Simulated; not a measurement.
# Run report: GeSiH$_{4}$Cl$_{4}$O, nudged elastic band

The run: nudged elastic band of GeSiH$_{4}$Cl$_{4}$O. Method and program: RHF/def2-SVP.

One setting was made poor on purpose. It belongs to a series of runs on one base structure; here: band between the two ends. Figures and captions count atoms from 1; the log counts them from 0 in places.

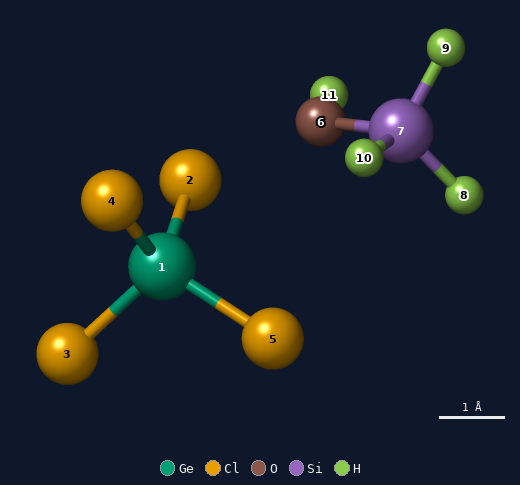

Fig. 1: The structure as given in the input (ball-and-stick view, seen at a tilt; atoms are numbered from 1 in the order of the input). Sticks mark near contacts.

Input file
```yaml
crystal:
  periodic: [false, false, false]
  atoms:
    - { symbol: Ge, position_ang: [0.768538, 0.192775, -0.11721] }
    - { symbol: Cl, position_ang: [0.656404, 0.079073, 2.005814] }
    - { symbol: Cl, position_ang: [2.821383, 0.42635, -0.640529] }
    - { symbol: Cl, position_ang: [-0.302694, 1.867291, -0.848895] }
    - { symbol: Cl, position_ang: [0.07061, -1.608174, -1.0019] }
    - { symbol: O, position_ang: [-2.529095, -0.268753, 0.913005] }
    - { symbol: Si, position_ang: [-3.808278, -1.01588, 0.172516] }
    - { symbol: H, position_ang: [-3.570018, -2.468714, 0.018058] }
    - { symbol: H, position_ang: [-5.045442, -0.835011, 0.968567] }
    - { symbol: H, position_ang: [-3.964359, -0.392243, -1.153065] }
    - { symbol: H, position_ang: [-2.36115, -0.409513, 1.831041] }
basis:
  gaussian: { orbitals: def2-SVP }
hamiltonian:
  xc: hf
neb:
  order_check: false
  images: 5
  f_tol: 0.05
  max_iterations: 60
  initial_path: linear
  final_atoms:
    - { symbol: Ge, position_ang: [-0.22916637, -0.13740301, -0.73795744] }
    - { symbol: Cl, position_ang: [-1.04806071, 0.95102787, 3.40153116] }
    - { symbol: Cl, position_ang: [1.47543459, -0.891077, 0.27105523] }
    - { symbol: Cl, position_ang: [-0.06535065, 1.96148569, -0.99102909] }
    - { symbol: Cl, position_ang: [-0.41885944, -1.07670319, -2.64022608] }
    - { symbol: O, position_ang: [-1.63314913, -0.49264178, 0.19759706] }
    - { symbol: Si, position_ang: [-3.17721593, -1.12349074, 0.08704248] }
    - { symbol: H, position_ang: [-3.0990795, -2.56329964, -0.22860628] }
    - { symbol: H, position_ang: [-3.81601279, -0.91608172, 1.39805768] }
    - { symbol: H, position_ang: [-3.92264685, -0.41587253, -0.97187658] }
    - { symbol: H, position_ang: [-1.32999422, 0.27125705, 2.36181386] }
```

Machine: 4 threads of Arm Neoverse V2, 24 GiB of memory available, shared host.

Run as:
```bash
dft run input.yaml --threads 4 --pin off --max-ram 5120MiB --backend cpu --events-out ev --progress --plain --runs-dir out
```

The program's output
```
Engine: dft, aarch64-unknown-linux-gnu
Functional definition: HF
  exchange = exact_x
  correlation = 0
1548 factors; integrals over basis functions are off by at most 6.0e-4 eV
mean field evaluation 1: about -116425.7057 eV, gradient 4.0e1 eV
mean field evaluation 2: about -116425.7521 eV, gradient 4.0e1 eV
mean field evaluation 4: about -116429.5303 eV, gradient 2.9e0 eV
mean field evaluation 8: about -116429.5640 eV, gradient 1.8e-4 eV
mean field -116429.56400133 eV, -4278.7075582559 hartree, gradient 1.6e-5 eV, S^2 0.000000; 0 other end points of the search recorded, 0 dependent functions left out
the calculation of the forces begins
reference -116429.56400133 eV, -4278.7075582559 hartree; 63, 63 occupied and 93, 93 virtual orbitals, 1548 factors
1552 factors; integrals over basis functions are off by at most 6.2e-4 eV
mean field evaluation 16: about -116429.4919 eV, gradient 1.1e0 eV
mean field -116429.49923130 eV, -4278.7051780011 hartree, gradient 1.2e-5 eV, S^2 0.000000; 0 other end points of the search recorded, 0 dependent functions left out
[... from here on the field's lines of each further geometry are left out, up to the last ...]
NEB iter   1: max|band force component| = 6.596e0 eV/Å  barrier→ = 6.1669 eV  barrier← = 6.1021 eV  Δτ_max = 0.2000 Å  (261 SCF iters)
NEB iter   2: max|band force component| = 4.047e0 eV/Å  barrier→ = 3.7232 eV  barrier← = 3.6585 eV  Δτ_max = 0.2000 Å  (197 SCF iters)
NEB iter   3: max|band force component| = 1.238e1 eV/Å  barrier→ = 2.6291 eV  barrier← = 2.5644 eV  Δτ_max = 0.1011 Å  (180 SCF iters)
NEB iter   4: max|band force component| = 1.734e0 eV/Å  barrier→ = 2.2193 eV  barrier← = 2.1545 eV  Δτ_max = 0.1962 Å  (170 SCF iters)
NEB iter   5: max|band force component| = 1.071e0 eV/Å  barrier→ = 1.8992 eV  barrier← = 1.8345 eV  Δτ_max = 0.1007 Å  (172 SCF iters)
NEB iter   6: max|band force component| = 1.078e0 eV/Å  barrier→ = 1.7822 eV  barrier← = 1.7174 eV  Δτ_max = 0.0503 Å  (170 SCF iters)
NEB iter   7: max|band force component| = 1.063e0 eV/Å  barrier→ = 1.6942 eV  barrier← = 1.6294 eV  Δτ_max = 0.0504 Å  (174 SCF iters)
NEB iter   8: max|band force component| = 6.900e-1 eV/Å  barrier→ = 1.5922 eV  barrier← = 1.5275 eV  Δτ_max = 0.1007 Å  (174 SCF iters)
NEB iter   9: max|band force component| = 3.300e0 eV/Å  barrier→ = 1.5745 eV  barrier← = 1.5097 eV  Δτ_max = 0.0498 Å  (170 SCF iters)
NEB iter  10: max|band force component| = 5.475e-1 eV/Å  barrier→ = 1.4391 eV  barrier← = 1.3743 eV  Δτ_max = 0.1008 Å  (175 SCF iters)
NEB iter  11: max|band force component| = 7.498e-1 eV/Å  barrier→ = 1.3164 eV  barrier← = 1.2516 eV  CI = image 3  Δτ_max = 0.1014 Å  (172 SCF iters)
NEB iter  12: max|band force component| = 6.982e-1 eV/Å  barrier→ = 1.4961 eV  barrier← = 1.4313 eV  CI = image 3  Δτ_max = 0.2000 Å  (173 SCF iters)
NEB iter  13: max|band force component| = 5.055e-1 eV/Å  barrier→ = 1.5814 eV  barrier← = 1.5166 eV  CI = image 3  Δτ_max = 0.1743 Å  (169 SCF iters)
NEB iter  14: max|band force component| = 5.946e-1 eV/Å  barrier→ = 1.4989 eV  barrier← = 1.4341 eV  CI = image 3  Δτ_max = 0.0888 Å  (167 SCF iters)
NEB iter  15: max|band force component| = 4.508e-1 eV/Å  barrier→ = 1.4806 eV  barrier← = 1.4159 eV  CI = image 3  Δτ_max = 0.1669 Å  (171 SCF iters)
NEB iter  16: max|band force component| = 3.979e-1 eV/Å  barrier→ = 1.4546 eV  barrier← = 1.3898 eV  CI = image 3  Δτ_max = 0.0745 Å  (168 SCF iters)
NEB iter  17: max|band force component| = 3.848e-1 eV/Å  barrier→ = 1.4442 eV  barrier← = 1.3794 eV  CI = image 3  Δτ_max = 0.0372 Å  (173 SCF iters)
NEB iter  18: max|band force component| = 3.156e-1 eV/Å  barrier→ = 1.4387 eV  barrier← = 1.3740 eV  CI = image 3  Δτ_max = 0.0743 Å  (176 SCF iters)
NEB iter  19: max|band force component| = 1.108e-1 eV/Å  barrier→ = 1.4312 eV  barrier← = 1.3664 eV  CI = image 3  Δτ_max = 0.0783 Å  (169 SCF iters)
NEB iter  20: max|band force component| = 1.565e-1 eV/Å  barrier→ = 1.4294 eV  barrier← = 1.3647 eV  CI = image 3  Δτ_max = 0.0392 Å  (171 SCF iters)
NEB iter  21: max|band force component| = 1.652e-1 eV/Å  barrier→ = 1.4241 eV  barrier← = 1.3593 eV  CI = image 3  Δτ_max = 0.0196 Å  (174 SCF iters)
NEB iter  22: max|band force component| = 1.460e-1 eV/Å  barrier→ = 1.4223 eV  barrier← = 1.3576 eV  CI = image 3  Δτ_max = 0.0196 Å  (176 SCF iters)
NEB iter  23: max|band force component| = 1.027e-1 eV/Å  barrier→ = 1.4208 eV  barrier← = 1.3560 eV  CI = image 3  Δτ_max = 0.0391 Å  (168 SCF iters)
NEB iter  24: max|band force component| = 5.146e-2 eV/Å  barrier→ = 1.4194 eV  barrier← = 1.3546 eV  CI = image 3  Δτ_max = 0.0392 Å  (175 SCF iters)
NEB iter  25: max|band force component| = 1.066e-1 eV/Å  barrier→ = 1.4187 eV  barrier← = 1.3539 eV  CI = image 3  Δτ_max = 0.0196 Å  (176 SCF iters)
NEB iter  26: max|band force component| = 9.038e-2 eV/Å  barrier→ = 1.4184 eV  barrier← = 1.3536 eV  CI = image 3  Δτ_max = 0.0196 Å  (177 SCF iters)
NEB iter  27: max|band force component| = 6.423e-2 eV/Å  barrier→ = 1.4182 eV  barrier← = 1.3534 eV  CI = image 3  Δτ_max = 0.0196 Å  (178 SCF iters)
NEB iter  28: max|band force component| = 3.539e-2 eV/Å  barrier→ = 1.4181 eV  barrier← = 1.3533 eV  CI = image 3  Δτ_max = 0.0101 Å  (324 SCF iters)
the calculation of the forces begins
reference -116428.14601500 eV, -4278.6554482194 hartree; 63, 63 occupied and 93, 93 virtual orbitals, 1551 factors
1551 factors; integrals over basis functions are off by at most 1.0e-3 eV
mean field -116428.14601500 eV, -4278.6554482194 hartree, gradient 6.5e-5 eV, S^2 0.000000; 1 other end points of the search recorded, 0 dependent functions left out
the calculation of the forces begins
reference -116428.14601500 eV, -4278.6554482194 hartree; 63, 63 occupied and 93, 93 virtual orbitals, 1551 factors
NEB iter  29: max|band force component| = 3.470e-2 eV/Å  barrier→ = 1.4180 eV  barrier← = 1.3532 eV  CI = image 3  Δτ_max = 0.0000 Å  (73 SCF iters)
```

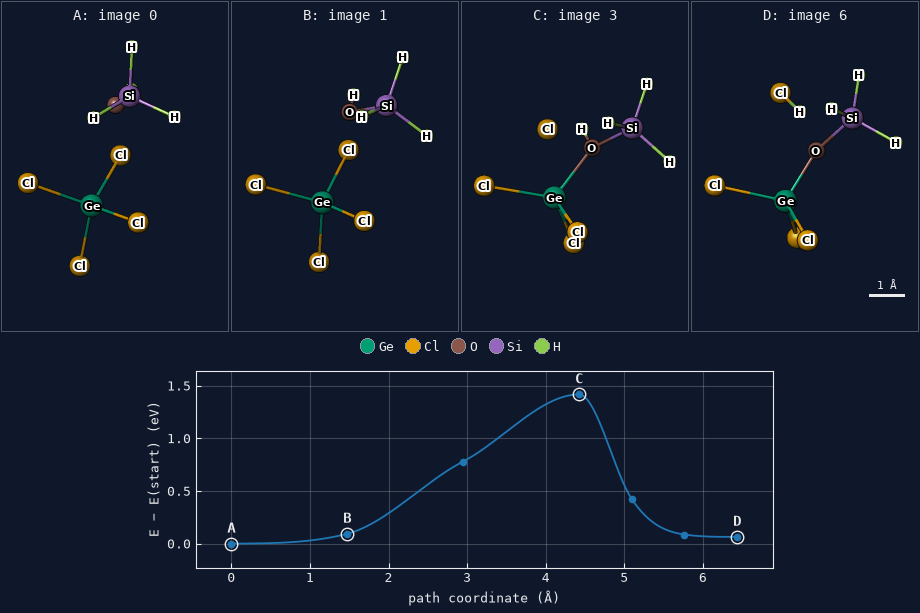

Fig. 2: Images of the last band (counted from 0; ball-and-stick, seen at a tilt) above the energy along the path; the line is a cubic interpolation that uses the forces. The highest image is number 3, 1.418 eV above the start and 1.353 eV above the end (the climbing image); the end lies 0.065 eV above the start. The path is 6.43 Å long. The band converged in 29 iterations.

```
Total energy: -116428.14601500 eV, -4278.6554482194 hartree
Atom 0 at    -0.267422     0.166768    -0.367774 Å, force     0.003800    -0.010453    -0.019273 eV/Å
Atom 1 at    -0.461389     1.195672     2.259653 Å, force     0.004953     0.002483     0.003501 eV/Å
Atom 2 at     1.557326    -0.705573     0.233530 Å, force    -0.001687     0.003854     0.004601 eV/Å
Atom 3 at    -0.294729     2.170782    -1.028848 Å, force    -0.000690    -0.004360     0.007011 eV/Å
Atom 4 at    -0.789082    -0.952101    -2.152649 Å, force    -0.003170     0.005280     0.005031 eV/Å
Atom 5 at    -1.756354    -0.379014     0.576812 Å, force    -0.005780     0.014234     0.017587 eV/Å
Atom 6 at    -3.169672    -1.352301     0.313911 Å, force     0.001759     0.000241    -0.004620 eV/Å
Atom 7 at    -2.724815    -2.717902     0.017312 Å, force     0.002398    -0.001289     0.001444 eV/Å
Atom 8 at    -3.881206    -1.261989     1.595964 Å, force    -0.000700     0.000427    -0.000222 eV/Å
Atom 9 at    -3.927216    -0.749512    -0.788289 Å, force     0.001206    -0.002200    -0.000141 eV/Å
Atom 10 at    -1.549543     0.152372     1.487779 Å, force    -0.002088    -0.008217    -0.014917 eV/Å
Dipole moment:    -0.781152    -0.676424    -0.423194 e Å
this run last wrote the band of iteration 29 to [file]; this run last wrote the band within `neb.f_tol` of iteration 28 to [file]
```

The last band as extended XYZ (Å, eV, eV/Å)
```
11
Properties=species:S:1:pos:R:3:forces:R:3 image=0 energy=-116429.56400
Ge    0.7685    0.1928   -0.1172   -0.0002   0.0002  -0.0214
Cl    0.6564    0.0791    2.0058    0.0060  -0.0026   0.0156
Cl    2.8214    0.4264   -0.6405   -0.0070   0.0021   0.0040
Cl   -0.3027    1.8673   -0.8489   -0.0010   0.0027   0.0028
Cl    0.0706   -1.6082   -1.0019    0.0034  -0.0017  -0.0006
O    -2.5291   -0.2688    0.9130   -0.0199   0.0057  -0.0235
Si   -3.8083   -1.0159    0.1725    0.0024   0.0040   0.0018
H    -3.5700   -2.4687    0.0181   -0.0019  -0.0077   0.0062
H    -5.0454   -0.8350    0.9686   -0.0022   0.0064  -0.0036
H    -3.9644   -0.3922   -1.1531    0.0041  -0.0004  -0.0068
H    -2.3611   -0.4095    1.8310    0.0163  -0.0087   0.0254
11
Properties=species:S:1:pos:R:3:forces:R:3 image=1 energy=-116429.47006
Ge    0.5498    0.2450   -0.1584    0.0757   0.0070  -0.0254
Cl    0.3217    0.0776    1.9605    0.0445  -0.0917  -0.0280
Cl    2.6444    0.0411   -0.4911    0.0950   0.0960  -0.0557
Cl   -0.1049    2.1517   -0.8104    0.0176   0.0039   0.0139
Cl   -0.3563   -1.2838   -1.3245    0.0545  -0.0489   0.0563
O    -2.5019   -0.0407    0.7024   -0.0933   0.0343   0.0142
Si   -3.6226   -1.1809    0.2590   -0.0480   0.0159   0.0108
H    -3.0154   -2.5187    0.0923   -0.0152   0.0136   0.0315
H    -4.6552   -1.2687    1.3167   -0.0686  -0.0065  -0.0182
H    -4.2134   -0.7425   -1.0172   -0.0284  -0.0273  -0.0131
H    -2.3106    0.0871    1.6181   -0.0337   0.0037   0.0137
11
Properties=species:S:1:pos:R:3:forces:R:3 image=2 energy=-116428.78406
Ge    0.0532    0.2474   -0.0999    0.0956   0.0135   0.0787
Cl    0.0944    0.6982    2.0610    0.1354  -0.0974  -0.0575
Cl    2.1104   -0.3962   -0.1787    0.1616   0.1043  -0.1303
Cl   -0.2639    2.1790   -0.9487   -0.0021   0.0026   0.0000
Cl   -0.6663   -1.0919   -1.6659    0.0317  -0.0479   0.1303
O    -2.0678   -0.2396    0.6438   -0.1165   0.0142   0.0106
Si   -3.3512   -1.2887    0.2533   -0.0183   0.0425   0.0005
H    -2.8415   -2.6443    0.0108   -0.0086   0.0005   0.0190
H    -4.1998   -1.2723    1.4616   -0.0859  -0.0080  -0.0302
H    -4.0574   -0.7451   -0.9123   -0.0454  -0.0307  -0.0359
H    -2.0742    0.1206    1.5223   -0.1476   0.0063   0.0149
11
Properties=species:S:1:pos:R:3:forces:R:3 image=3 energy=-116428.14602
Ge   -0.2674    0.1668   -0.3678    0.0038  -0.0105  -0.0193
Cl   -0.4614    1.1957    2.2597    0.0050   0.0025   0.0035
Cl    1.5573   -0.7056    0.2335   -0.0017   0.0039   0.0046
Cl   -0.2947    2.1708   -1.0288   -0.0007  -0.0044   0.0070
Cl   -0.7891   -0.9521   -2.1526   -0.0032   0.0053   0.0050
O    -1.7564   -0.3790    0.5768   -0.0058   0.0142   0.0176
Si   -3.1697   -1.3523    0.3139    0.0018   0.0002  -0.0046
H    -2.7248   -2.7179    0.0173    0.0024  -0.0013   0.0014
H    -3.8812   -1.2620    1.5960   -0.0007   0.0004  -0.0002
H    -3.9272   -0.7495   -0.7883    0.0012  -0.0022  -0.0001
H    -1.5495    0.1524    1.4878   -0.0021  -0.0082  -0.0149
11
Properties=species:S:1:pos:R:3:forces:R:3 image=4 energy=-116429.13767
Ge   -0.3658    0.0439   -0.5694   -0.1490  -0.2413  -0.3234
Cl   -0.5731    1.2516    2.4642   -0.2117   0.0380   0.4107
Cl    1.4934   -0.6249    0.1989   -0.1294   0.0409  -0.0096
Cl   -0.3618    2.1144   -1.0256   -0.0157  -0.1124   0.0629
Cl   -0.7602   -1.0248   -2.3681    0.0883  -0.1069  -0.3712
O    -1.7221   -0.4279    0.4248    0.0409  -0.0940  -0.2739
Si   -3.1173   -1.3625    0.3114    0.0757   0.0310  -0.0507
H    -2.7290   -2.7554    0.0335   -0.0557  -0.0373  -0.0184
H    -3.8080   -1.2671    1.6129    0.0738   0.0335  -0.0327
H    -3.9618   -0.8124   -0.7627   -0.0499  -0.0497  -0.0152
H    -1.3583    0.4324    1.8274    0.3327   0.4984   0.6215
11
Properties=species:S:1:pos:R:3:forces:R:3 image=5 energy=-116429.47674
Ge   -0.4083   -0.0286   -0.7789    0.0011  -0.0199  -0.0324
Cl   -0.6388    1.4171    2.8315   -0.0158   0.0264   0.0827
Cl    1.4481   -0.5935    0.0713   -0.0090  -0.0129  -0.0158
Cl   -0.4586    2.0586   -1.1393   -0.0075  -0.0124  -0.0183
Cl   -0.7102   -1.0818   -2.6068    0.0182  -0.0020  -0.0454
O    -1.6940   -0.4658    0.2891    0.0130   0.0011  -0.0138
Si   -3.0856   -1.3936    0.3310   -0.0058  -0.0044  -0.0076
H    -2.7401   -2.8054    0.0783   -0.0100  -0.0062  -0.0032
H    -3.6653   -1.2381    1.6771    0.0164   0.0135   0.0002
H    -4.0267   -0.9070   -0.6960   -0.0077  -0.0116   0.0000
H    -1.2845    0.6053    2.0901    0.0073   0.0284   0.0536
11
Properties=species:S:1:pos:R:3:forces:R:3 image=6 energy=-116429.49923
Ge   -0.4036   -0.0621   -0.9283   -0.0105  -0.0029   0.0095
Cl   -0.9231    1.4148    3.1386   -0.0026  -0.0084  -0.0072
Cl    1.5034   -0.4160   -0.0741    0.0017   0.0005   0.0020
Cl   -0.6160    1.9875   -1.4286    0.0008  -0.0002  -0.0047
Cl   -0.6475   -1.2559   -2.6753   -0.0013   0.0006  -0.0031
O    -1.6169   -0.5001    0.2157    0.0113   0.0046  -0.0010
Si   -3.0389   -1.3638    0.3772    0.0052  -0.0148  -0.0022
H    -2.7611   -2.8042    0.2135   -0.0009   0.0101   0.0003
H    -3.5528   -1.0875    1.7298   -0.0006   0.0018   0.0059
H    -4.0039   -0.9179   -0.6463   -0.0046   0.0025  -0.0059
H    -1.2038    0.5725    2.2252    0.0015   0.0063   0.0064
```

Key numbers

- outcome: converged
- highest image above the start: 1.418 eV
- highest image above the end: 1.353 eV
- wall time: 6.4 min (CPU time 24 min)
- peak memory: 0.4 GiB

Notes

A deliberately poor setting: straight start. Whether the highest image is a saddle point, and of what order, was not checked.
